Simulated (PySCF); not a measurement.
C6H16OSi2

```xyz
25

C    -1.4619   -0.9697   -1.1093
C    -0.6977    0.2398   -0.5804
Si   -1.8886    1.7014   -0.1904
C     0.2416   -0.1178    0.5786
C    -0.4921   -0.8502    1.7186
C     0.7346    1.1493    1.2091
O     0.1974    2.2193    1.1097
C     1.4528   -0.9560    0.1436
Si    2.5256   -0.1689   -1.2219
H    -0.7954   -1.8003   -1.3415
H    -1.9833   -0.6982   -2.0241
H    -2.2065   -1.3112   -0.3941
H    -0.0494    0.5900   -1.3929
H    -2.3199    1.7585    1.2052
H    -3.1135    1.3637   -0.9452
H    -1.4129    2.9616   -0.7437
H    -1.4001   -0.3212    1.9952
H     0.1471   -0.9258    2.5977
H    -0.7530   -1.8571    1.4028
H     1.6418    1.0374    1.8328
H     2.0751   -1.1436    1.0230
H     1.1047   -1.9363   -0.1856
H     1.9801   -0.4636   -2.5473
H     2.5987    1.2775   -1.0087
H     3.8639   -0.7544   -1.1221
```

Geometry: GFN2-xTB.

These are results of PySCF 2.14.0, PBE0/pcSseg-1, SCF density, gas phase, non-relativistic, not measurements.

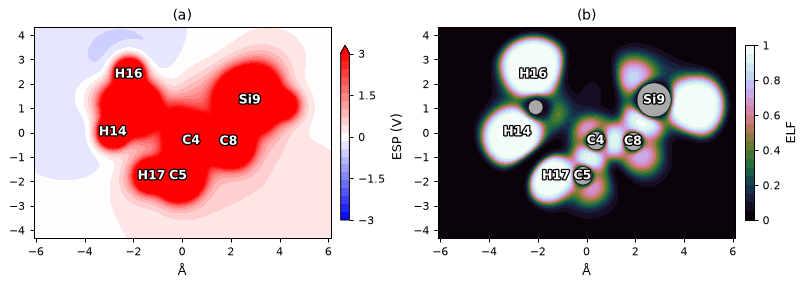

Figure 1. (a) molecular electrostatic potential; (b) electron localisation function on the plane of atoms C4, C5 and H17. Grey discs cover the atomic cores in the ELF map.

Question: What does the map show?

Answer: Atoms in the plane: C, Si and H.
C–Si (1.91 Å): the ELF peaks at about 0.95 between the atoms: a covalent bond.
C–H (1.09 Å): the ELF climbs to about 1 towards the hydrogen, as it does in any bond to H: a covalent bond by its length.
C–C (1.54 Å): the ELF peaks at about 0.95 between the atoms; localised, covalent bonding.
In this plane, outside the dense part of the molecule, the potential is most negative (−0.5 V) near H16.

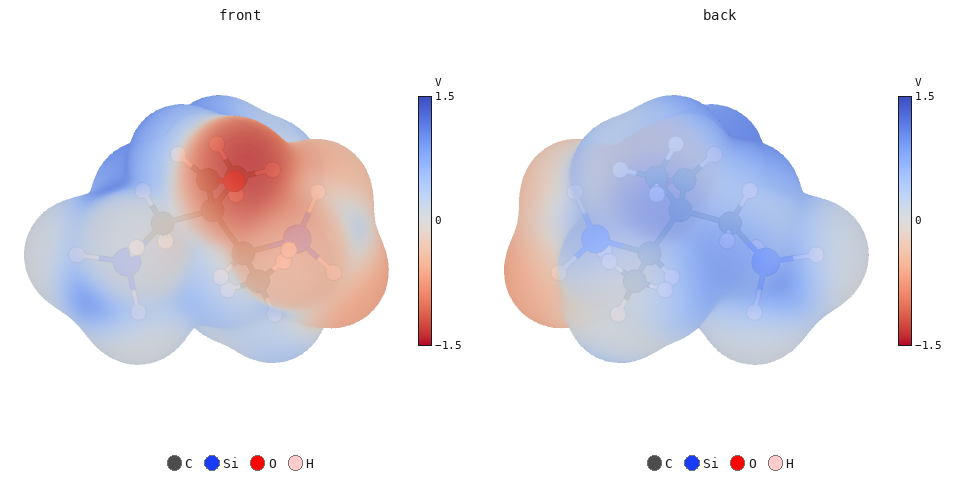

Figure 2. The molecular electrostatic potential painted on the density surface at 0.001 e/bohr³, seen from the front and from behind; the colour scale runs from red (negative) to blue (positive).

Question: Which sites attract a positive test charge, and which a negative one?

Answer: A positive charge is drawn to the negative regions and a negative charge to the positive ones. The most negative region (about −1.3 V) lies over O7, the most positive (about +1.0 V) over Si9, H18, H20 and H21. O7 is a likely acceptor of a hydrogen bond.

The PBE0/pcSseg-1 NMR shielding run behind this (25 atoms in its input) needed 2.4 min of wall time on one thread of Arm Neoverse N1, with a peak memory of 1.2 GiB. The host was shared with other jobs.
